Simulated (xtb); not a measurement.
# One shape, several levels: [Cu2F2]+ ((CuF)2 ring)

Wanted: a comparison of 3 runs (GFN0-xTB, GFN1-xTB, GFN2-xTB) of [Cu2F2]+ ((CuF)2 ring). 

Program for the calculation: xtb 6.7.1.

4 further runs of the same task are left out: 4 set aside as unsound or not needed.

**1. The structure to begin with**

The species is [Cu2F2]+ (4 atoms), meant as a doublet with charge +1. Geometry: a GFN2-xTB relaxation, a rough one for these elements and not checked as a minimum. That shape belongs to the parent species and isn't relaxed for this state.

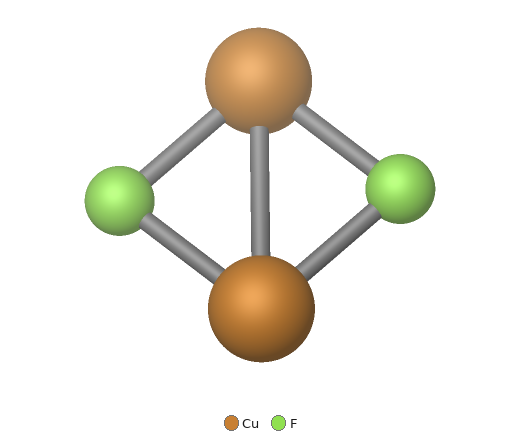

Viewed from a chosen angle; copper orange, fluorine green.

**2. Energy and forces at GFN0-xTB (run 1)**

input.inp reads:

```
$chrg 1
$spin 1
$end
```

mol.xyz reads:

```xyz
4
start
Cu    -0.01329    -1.22112     0.44981
F     -1.10789     0.35455     0.91996
Cu     0.01297     1.22176    -0.44977
F      1.10821    -0.35519    -0.92000
```

Launch:

```console
$ xtb mol.xyz --input input.inp --grad --gfn 0 --json > run.log
```

What it wrote:

```text
* xtb version 6.7.1
[...]
          :  # basis functions                  28          :
[...]
          :  # electrons                        35          :
[...]
 Zeroth order Hamiltonian       ...        0 min,  0.000 sec ( 15.376%)
[...]
         ::                     SUMMARY                     ::
         :::::::::::::::::::::::::::::::::::::::::::::::::::::
         :: total energy             -15.109766548492 Eh    ::
         :: gradient norm              0.040231188347 Eh/a0 ::
         :: HOMO-LUMO gap              3.447332416118 eV    ::
         ::.................................................::
         :: H0 energy                -16.456650031348 Eh    ::
         :: repulsion energy           0.002491508667 Eh    ::
         :: electrostat energy         1.345032586784 Eh    ::
         :: -> Gsolv                   0.000000000000 Eh    ::
         ::    -> Gsasa                0.000000000000 Eh    ::
         ::    -> Gshift               0.000000000000 Eh    ::
         :: dispersion energy         -0.000640612594 Eh    ::
         :: short-range corr.          0.000000000000 Eh    ::
         :: add. restraining           0.000000000000 Eh    ::
         :: total charge               1.000000000000 e     ::
         :::::::::::::::::::::::::::::::::::::::::::::::::::::
[...]
        18        1.0011           -0.3893586             -10.5950 (HOMO)
        19                         -0.2626714              -7.1477 (LUMO)
[...]
     #   Z          covCN         q      C6AA      α(0)
     1  29 Cu       1.845     0.544   160.941    28.305
     2   9 F        1.218    -0.044     9.781     3.602
     3  29 Cu       1.843     0.544   160.941    28.305
     4   9 F        1.217    -0.044     9.781     3.602
[...]
     #   Z sym  total        # sym  WBO       # sym  WBO       # sym  WBO
 ---------------------------------------------------------------------------
     1  29 Cu   1.276 --     4 F    0.461     2 F    0.457     3 Cu   0.358
     2   9 F    0.932 --     3 Cu   0.461     1 Cu   0.457
     3  29 Cu   1.274 --     2 F    0.461     4 F    0.455     1 Cu   0.358
     4   9 F    0.931 --     1 Cu   0.461     3 Cu   0.455
 ---------------------------------------------------------------------------
[...]
          | TOTAL ENERGY              -15.109766548492 Eh   |
          | GRADIENT NORM               0.040231188347 Eh/α |
          | HOMO-LUMO GAP               3.447332416118 eV   |
           -------------------------------------------------
[...]
```

Standard error:

```text
normal termination of xtb
```

Wall time 0.025 s (1 thread of Intel Xeon 6975P-C (Granite Rapids), shared host).

**3. Energy and gradient at GFN1-xTB (run 2)**

.CHRG reads:

```
1
```

.UHF reads:

```
1
```

mol.xyz, as its differences from that of step 2:

```diff
@@ -1,3 +1,3 @@
 4
-start
+Cu2F2
 Cu    -0.01329    -1.22112     0.44981
```

Launch:

```console
$ xtb --grad --gfn 1 -P 1 -- mol.xyz > out.txt
```

What it wrote:

```text
* xtb version 6.7.1
[...]
          :  # basis functions                  28          :
[...]
          :  # electrons                        35          :
[...]
          :  Hamiltonian                  GFN1-xTB          :
[...]
          :  net charge                          1          :
          :  unpaired electrons                  1          :
[...]
   *** convergence criteria satisfied after 13 iterations ***
[...]
         ::                     SUMMARY                     ::
         :::::::::::::::::::::::::::::::::::::::::::::::::::::
         :: total energy             -18.797890024031 Eh    ::
         :: gradient norm              0.035453138100 Eh/a0 ::
         :: HOMO-LUMO gap              2.714351643440 eV    ::
         ::.................................................::
         :: SCC energy               -18.798168184275 Eh    ::
         :: -> electrostatic           0.187112493305 Eh    ::
         :: repulsion energy           0.001168597104 Eh    ::
         :: dispersion energy         -0.000890436859 Eh    ::
         :: halogen bond corr.         0.000000000000 Eh    ::
         :: add. restraining           0.000000000000 Eh    ::
         :: total charge               1.000000000000 e     ::
         :::::::::::::::::::::::::::::::::::::::::::::::::::::
[...]
        18        1.0204           -0.6122696             -16.6607 (HOMO)
        19                         -0.5125190             -13.9464 (LUMO)
[...]
     #   Z sym  total        # sym  WBO       # sym  WBO       # sym  WBO
 ---------------------------------------------------------------------------
     1  29 Cu   1.496 --     4 F    0.516     2 F    0.511     3 Cu   0.469
     2   9 F    1.048 --     3 Cu   0.515     1 Cu   0.511
     3  29 Cu   1.495 --     2 F    0.515     4 F    0.511     1 Cu   0.469
     4   9 F    1.048 --     1 Cu   0.516     3 Cu   0.511
 ---------------------------------------------------------------------------
[...]
          | TOTAL ENERGY              -18.797890024031 Eh   |
          | GRADIENT NORM               0.035453138100 Eh/α |
          | HOMO-LUMO GAP               2.714351643440 eV   |
           -------------------------------------------------
[...]
```

Standard error:

```text
normal termination of xtb
```

It took 0.025 s on 1 thread of Intel Xeon 6975P-C (Granite Rapids), shared host.

**4. Energy and gradient at GFN2-xTB (run 3)**

coord reads:

```
$coord angs
    -0.0132900    -1.2211200     0.4498100  Cu
    -1.1078900     0.3545500     0.9199600  F
     0.0129700     1.2217600    -0.4497700  Cu
     1.1082100    -0.3551900    -0.9200000  F
$end
```

Launch:

```console
$ xtb coord -c 1 -u 1 --grad | tee xtb.out
```

What it wrote:

```text
* xtb version 6.7.1
[...]
          :  # basis functions                  28          :
[...]
          :  # electrons                        35          :
[...]
          :  Hamiltonian                  GFN2-xTB          :
[...]
          :  net charge                          1          :
          :  unpaired electrons                  1          :
[...]
   *** convergence criteria satisfied after 16 iterations ***
[...]
         ::                     SUMMARY                     ::
         :::::::::::::::::::::::::::::::::::::::::::::::::::::
         :: total energy             -16.815033304285 Eh    ::
         :: gradient norm              0.033819191801 Eh/a0 ::
         :: HOMO-LUMO gap              6.578699828457 eV    ::
         ::.................................................::
         :: SCC energy               -16.816424329624 Eh    ::
         :: -> isotropic ES            0.187984156198 Eh    ::
         :: -> anisotropic ES          0.002353244763 Eh    ::
         :: -> anisotropic XC         -0.007794834826 Eh    ::
         :: -> dispersion             -0.001932130769 Eh    ::
         :: repulsion energy           0.001391025339 Eh    ::
         :: add. restraining           0.000000000000 Eh    ::
         :: total charge               1.000000000000 e     ::
         :::::::::::::::::::::::::::::::::::::::::::::::::::::
[...]
        18        1.0014           -0.6450335             -17.5523 (HOMO)
        19                         -0.4032707             -10.9736 (LUMO)
[...]
     #   Z          covCN         q      C6AA      α(0)
     1  29 Cu       1.845     0.895   135.537    26.509
     2   9 F        1.218    -0.395    13.447     4.333
     3  29 Cu       1.843     0.895   135.537    26.509
     4   9 F        1.217    -0.395    13.446     4.333
[...]
molecular dipole:
                 x           y           z       tot (Debye)
 q only:       -0.001       0.001       0.000
   full:       -0.001       0.001       0.000       0.004
molecular quadrupole (traceless):
[...]
          | TOTAL ENERGY              -16.815033304285 Eh   |
          | GRADIENT NORM               0.033819191801 Eh/α |
          | HOMO-LUMO GAP               6.578699828457 eV   |
           -------------------------------------------------
[...]
```

Standard error:

```text
normal termination of xtb
```

Run time: 0.029 s. Hardware: 1 thread of Intel Xeon 6975P-C (Granite Rapids), shared host.

**5. Overview of the runs**

```csv
run,level,energy (Eh),HOMO energy (eV),LUMO energy (eV),dispersion energy (kJ/mol),wall time
1,GFN0-xTB,-15.109767,-10.60,-7.15,-1.68,0.025 s
2,GFN1-xTB,-18.797890,-16.66,-13.95,-2.34,0.025 s
3,GFN2-xTB,-16.815033,-17.55,-10.97,-5.07,0.029 s
```

**6. Summary of results**

| quantity | value |
| --- | --- |
| run 3: total energy | -16.81503 Eh |
| run 3: HOMO energy (partly filled) | -17.55 eV |
| run 3: LUMO energy | -10.97 eV |
| run 3: dispersion energy | -5.07 kJ/mol |
| run 3: largest force on an atom | 1.231 eV/Å |
| run 3: mean polarisability (D4 model) | 61.7 bohr³ |

What this shows: Force-field and semi-empirical energies have zeros of their own, so their totals don't compare. All runs together took 0.079 s, the longest 0.029 s.
